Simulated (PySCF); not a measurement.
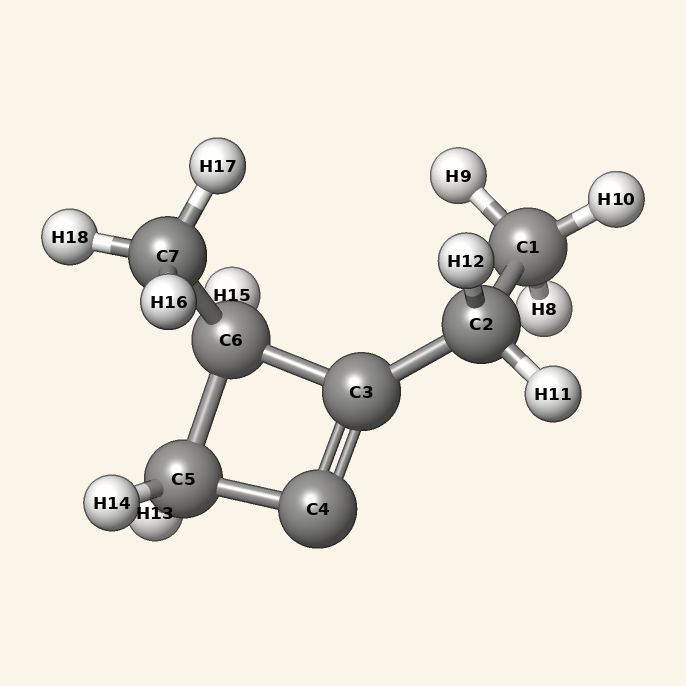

The species is neutral and a spin doublet. Computed geometry: GFN2-xTB optimisation. No frequency run is at hand to confirm it as a minimum. Method: UKS B3LYP, pcH-1 on C H, non-relativistic (PySCF 2.14.0). Fermi-contact and spin-dipolar terms alone, no spin-orbit part.

Question. Which nucleus has the largest dipolar (anisotropic) hyperfine coupling?

Answer. 13C at C4: principal values −72.7, −55.1, 127.8 MHz.

List the isotropic and dipolar parts for the nuclei with the largest dipolar parts, one of each equivalent set.

| atom | isotope | a_iso (MHz) | dipolar part (MHz) |
| --- | --- | --- | --- |
| C4 | 13C | 351.5 | −72.7, −55.1, 127.8 |
| C3 | 13C | 10.0 | −25.2, −2.5, 27.8 |
| C5 | 13C | 29.6 | −13.7, −11.3, 25.0 |
| C6 | 13C | 90.8 | −9.7, −7.9, 17.7 |
| H14 | 1H | −1.1 | −8.2, −4.4, 12.6 |
| H13 | 1H | −1.5 | −8.2, −4.3, 12.5 |
| H15 | 1H | 23.4 | −5.5, −1.0, 6.5 |
| H11 | 1H | 4.4 | −3.2, −2.6, 5.7 |

Time and hardware: the PySCF run behind this (18 atoms in its input) took 41 s (wall time) on one thread of AMD EPYC 9R45, with a peak memory of 1 GiB. The host was shared with other jobs.
